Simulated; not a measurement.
# triplet SiH2: levels of theory compared

Aim: a comparison of 6 runs (UBLYP/3-21G, USVWN5/3-21G, U-wB97M-V/cc-pVDZ, UPBE0/cc-pVDZ, USVWN5/cc-pVDZ, UCCSDTQ/3-21G) of triplet SiH2. 

Program for the calculation: unnamed code.

61 further runs of the same task are left out: 61 set aside as unsound or not needed.

### 1 Starting point

The species is SiH2 (3 atoms), meant as a triplet with charge 0. As SMILES of the parent species, `[H][Si][H]`. Geometry: relaxed at GFN2-xTB. That shape belongs to the parent species and isn't relaxed for this state.

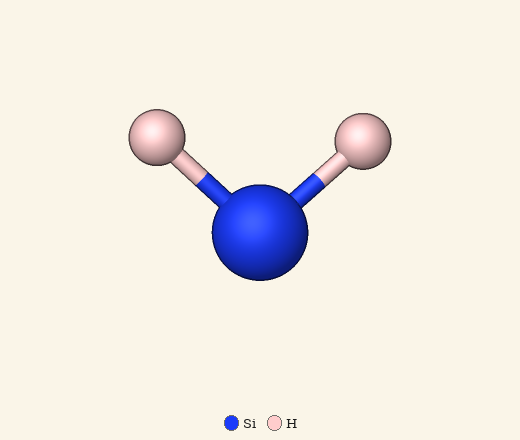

Viewed from a chosen angle; silicon blue, hydrogen pink.

### 2 The energy at UBLYP/3-21G (run 1)

File job.yaml:

```yaml
crystal:
  periodic: [false, false, false]
  atoms:
    - {symbol: Si, position_ang: [0.005220, -0.008160, -0.655700]}
    - {symbol: H, position_ang: [1.110230, -0.020010, 0.337410]}
    - {symbol: H, position_ang: [-1.115450, 0.028170, 0.318290]}
basis:
  gaussian:
    orbitals: 3-21G.json
magnetization:
  spin_polarized: true
  initial_magnetization: 2
hamiltonian:
  xc: {name: BLYP}
accuracy: high
```

The basis set 3-21G is read from a file made from the Basis Set Exchange's data (not shown).

On the command line:

```
$ dft run job.yaml --threads 1 --pin off --max-ram 2610MiB --events-out events.jsonl --progress --plain --runs-dir runs
```

Standard output:

```text
Warning: RAYON_NUM_THREADS=1 ignored (pool sized by the plan → 1); use --threads N
Functional definition: BLYP
  name "BLYP"
  parameter beta = 0.0042
  parameter a = 0.04918
  parameter b = 0.132
  parameter c = 0.2533
  parameter d = 0.349
  exchange = b88_x(beta = beta)
  correlation = lyp_c(a = a, b = b, c = c, d = d)
330 factors; integrals over basis functions are off by at most 2.8e-9 eV
mean field evaluation 1: about -7864.3539 eV, gradient 5.2e0 eV
mean field evaluation 2: about -7864.5237 eV, gradient 2.8e0 eV
mean field evaluation 4: about -7864.6109 eV, gradient 1.3e-1 eV
mean field evaluation 8: about -7864.6044 eV, gradient 2.1e-3 eV
mean field evaluation 16: about -7864.6044 eV, gradient 4.6e-8 eV
mean field -7864.60438391 eV, -289.0188802883 hartree, gradient 4.6e-8 eV, S^2 2.000801; 0 other end points of the search recorded, 0 dependent functions left out
reference -7864.60442051 eV, -289.0188816333 hartree; 9, 7 occupied and 8, 10 virtual orbitals, 330 factors
Total energy: -7864.60442051 eV, -289.0188816333 hartree
```

Wall time 0.85 s (1 thread of Arm Neoverse V1, shared host); peak memory 0.097 GiB.

### 3 A single-point energy at USVWN5/3-21G (run 2)

File in.yaml:

```yaml
basis:
  gaussian:
    orbitals: 3-21G.json
crystal:
  periodic: [false, false, false]
  atoms:
    - {symbol: Si, position_ang: [0.005220, -0.008160, -0.655700]}
    - {symbol: H, position_ang: [1.110230, -0.020010, 0.337410]}
    - {symbol: H, position_ang: [-1.115450, 0.028170, 0.318290]}
magnetization:
  spin_polarized: true
  initial_magnetization: 2
hamiltonian:
  xc: {name: SVWN5}
accuracy: high
```

The basis set 3-21G is read from a file made from the Basis Set Exchange's data (not shown).

On the command line:

```
$ dft run in.yaml --threads 1 --pin off --max-ram 2610MiB --events-out events.jsonl --progress --plain --runs-dir runs
```

Standard output:

```text
Warning: RAYON_NUM_THREADS=1 ignored (pool sized by the plan → 1); use --threads N
Functional definition: SVWN5
  name "SVWN5"
  exchange = slater_x
  correlation = vwn5_c
330 factors; integrals over basis functions are off by at most 2.8e-9 eV
mean field evaluation 1: about -7832.4751 eV, gradient 4.3e0 eV
mean field evaluation 2: about -7832.6280 eV, gradient 1.9e0 eV
mean field evaluation 4: about -7832.6679 eV, gradient 2.0e-1 eV
mean field evaluation 8: about -7832.6614 eV, gradient 1.2e-3 eV
mean field evaluation 16: about -7832.6614 eV, gradient 1.1e-8 eV
mean field -7832.66140877 eV, -287.8449976039 hartree, gradient 1.1e-8 eV, S^2 2.001713; 0 other end points of the search recorded, 0 dependent functions left out
reference -7832.66141082 eV, -287.8449976790 hartree; 9, 7 occupied and 8, 10 virtual orbitals, 330 factors
Total energy: -7832.66141082 eV, -287.8449976790 hartree
```

Run time: 0.61 s. Hardware: 1 thread of Arm Neoverse V1, shared host.

Runs 3 to 5 aren't shown in full; the table further down has their settings and results.

### 4 The energy at UCCSDTQ/3-21G (run 6)

File job.yaml:

```yaml
basis:
  gaussian:
    orbitals: 3-21G.json
crystal:
  periodic: [false, false, false]
  atoms:
    - {symbol: Si, position_ang: [0.005220, -0.008160, -0.655700]}
    - {symbol: H, position_ang: [1.110230, -0.020010, 0.337410]}
    - {symbol: H, position_ang: [-1.115450, 0.028170, 0.318290]}
magnetization:
  spin_polarized: true
  initial_magnetization: 2
correlation:
  method: ccsdtq
  frozen_orbitals: {H: 0, Si: 5}
accuracy: high
scf:
  omitted_lower_state_checks: [cluster_reference, increment]
```

The basis set 3-21G is read from a file made from the Basis Set Exchange's data (not shown).

On the command line:

```
$ dft run job.yaml --threads 1 --pin off --max-ram 2610MiB --events-out events.jsonl --progress --plain --runs-dir runs
```

Standard output:

```text
Warning: RAYON_NUM_THREADS=1 ignored (pool sized by the plan → 1); use --threads N
[... 11 lines left out ...]
5 core orbitals not correlated: weight in the atoms' cores, before any rotation towards them, 1.000 or more for the frozen orbitals, at most 0.000 for the correlated occupied ones
[... 22 lines left out ...]
Total energy: -7851.13945624 eV, -288.5240533234 hartree
Checks for a lower state left out: cluster_reference, increment
```

Run time: 8.4 s. Hardware: 1 thread of Arm Neoverse V1, shared host; peak memory 0.12 GiB.

### 5 All runs side by side

```tsv
run	level	frozen core orbitals	energy (Eh)	⟨S²⟩	wall time
1	UBLYP/3-21G	–	-289.018882	2.001	0.85 s
2	USVWN5/3-21G	–	-287.844998	2.002	0.61 s
3	U-wB97M-V/cc-pVDZ	–	-290.531232	2.001	12 s
4	UPBE0/cc-pVDZ	–	-290.445077	2.002	1.4 s
5	USVWN5/cc-pVDZ	–	-289.377052	2.002	0.87 s
6	UCCSDTQ/3-21G	5	-288.524053	2.006	8.4 s
```

### 6 Outcome

```
                                          quantity          value
                               run 6: total energy  -288.52405 Eh
run 6: correlation energy (5 core orbitals frozen)      -52.6 mEh
          run 6: ⟨S²⟩ of the reference determinant          2.006
                              run 6: T1 diagnostic          0.009
```

What this shows: Totals of different functionals can't be ranked against each other. All runs together took 24 s, the longest 12 s.
